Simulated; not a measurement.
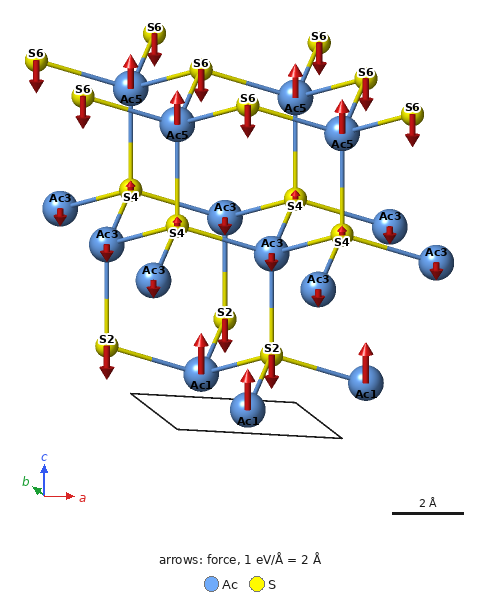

Starting geometry of a slab of composition AcS (cut from the F-43m phase) with the computed forces as red arrows. Style: ball-and-stick. Shown: the cell of the calculation, outlined in the plane, without the vacuum, slightly off an axis.

The slab is the (1 1 1) face of AcS.

Level of theory: DFT r2SCAN, scalar-relativistic, plane waves, PAW.

Input
```yaml
crystal:
  lattice:
    - [4.7923950316, 0.0, 0.0]
    - [-2.3961975158, 4.1503358424, 0.0]
    - [0.0, 0.0, 23.804191855]
  atoms:
    - { symbol: Ac, position: [0.3333333333, 0.6666666667, 0.3150705576] }
    - { symbol: S, position: [0.6666666667, 0.3333333333, 0.3561659892] }
    - { symbol: Ac, position: [0.6666666667, 0.3333333333, 0.4794522842] }
    - { symbol: S, position: [0.0, 0.0, 0.5205477158] }
    - { symbol: Ac, position: [0.0, 0.0, 0.6438340108] }
    - { symbol: S, position: [0.3333333333, 0.6666666667, 0.6849294424] }
basis:
  ecutwfc: 600
  ecutrho_ratio: 5
kpoints:
  mp_grid: { grid: [9, 9, 1] }
hamiltonian:
  xc: r2scan
scf:
  occupations: { method: gaussian, width: 0.1 }
output:
  forces: true
  eigenvalues: true
  write_density: true
  write_potential: true
  elf: true
  volumetric_format: npy
relax:
  adjacent_minimum: "off"
  f_tol: 0.02
  max_steps: 60
efield:
  axis: 3
  dipole_correction: true
  ramp_width: 0.04
```

Launched with:
```bash
dft run input.yaml --threads 2 --pin off --max-ram 5632MiB --backend cpu --events-out ev --progress --plain --runs-dir out
```

What follows when this structure is relaxed?

Answer. It isn't relaxed: the largest force vector, on Ac1, is 0.60 eV/Å. The atoms end up moving mostly along the starting forces (cosine between the two patterns 0.90). Ac1 moves most relative to the structure's centre: 0.32 Å along the normal (+c). By element the largest moves are Ac 0.32 Å, S 0.18 Å. The cell stays as it was. Among the contacts that change: Ac1–S2 2.935 → 2.808 Å, S2–Ac3 2.935 → 3.036 Å, Ac5–S6 2.935 → 2.875 Å, Ac3–S4 2.935 → 2.981 Å. Bond angles that change, for instance: Ac1–S2–Ac3 109.5° → 99.8°, Ac1–S2–Ac1 109.5° → 117.2°, S2–Ac1–S2 109.5° → 117.2°. The energy falls by 0.226 eV per cell of the calculation in 5 geometry steps. The largest force component goes from 0.6 to 0.0048 eV/Å. Cost: 6.5 min on 2 threads of Arm Neoverse V1, with other jobs on the host, peak memory 3.2 GiB.

Limits of the set-up: the cell has an odd number of electrons but was run without spin polarisation.
